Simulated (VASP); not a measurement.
# Bands of Pd(110)-(2x1) missing row along high-symmetry lines

Pd(110)-(2x1) missing row as a slab 5 Å thick, with a = 3.890 Å and b = 5.501 Å in the plane. The plot shows bands calculated in VASP with the PBE functional (a plane-wave cutoff of 300 eV and 7 × 5 × 1 k-points). Dots are the computed points. Zero is the Fermi level.

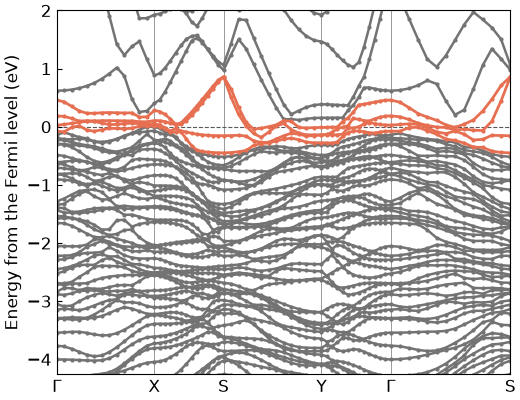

Four bands cross the Fermi level on these lines, so there is no gap. The lowest of them runs from −0.45 eV at S to 0.02 eV between Γ and X (about 23 % of the way from Γ). Another, higher up, runs from −0.27 eV between S and Y (about 38 % of the way from S) to 0.09 eV between Γ and X (about 31 % of the way from Γ). Spin–orbit coupling isn't included.

The run (VASP, SCF, bands and DOS, PBE+D3(BJ), Pd, 9 atoms, k-mesh 7×5×1, cutoff 300 eV) took 3.9 min on 4 MPI ranks of Intel Xeon Platinum 8488C (Sapphire Rapids), shared host.
